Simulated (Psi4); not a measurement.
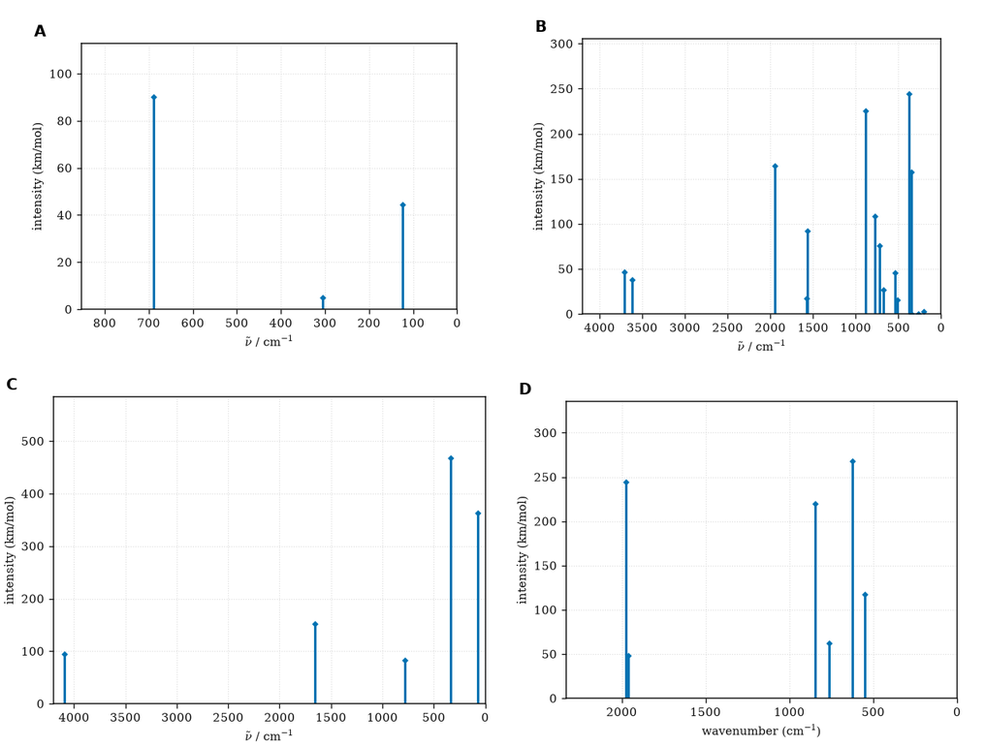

Unscaled harmonic wavenumbers and double-harmonic intensities, PBE0/def2-TZVP (dispersion D4) with Psi4, at a geometry relaxed at this level, isolated molecule. Modes within 2 cm⁻¹ of each other count as one line, with their intensities summed.

**Pair each panel with its molecule.**
1. AlN₂H₅, SMILES [NH2][AlH][NH2], singlet
2. ZnBrF, SMILES [F][Zn][Br], singlet
3. MgH₂O, SMILES [OH][MgH], singlet
4. AlH₂F, SMILES [F][AlH2], singlet

A: 2 (most intense lines at 689.4, 124.0 and 305.0 cm⁻¹)
B: 1 (most intense lines at 376.3, 885.9 and 1944.7 cm⁻¹)
C: 3 (most intense lines at 334.9, 74.9 and 1656.3 cm⁻¹)
D: 4 (most intense lines at 623.9, 1974.8 and 845.4 cm⁻¹)

Time and hardware: of two of the runs behind this (Psi4), the shorter took 53 s of wall time and the longer 97 s, on 2 threads of AMD EPYC 7R43 (Zen 3) or Intel Xeon Platinum 8259CL (Skylake/Cascade Lake). Shared hosts.
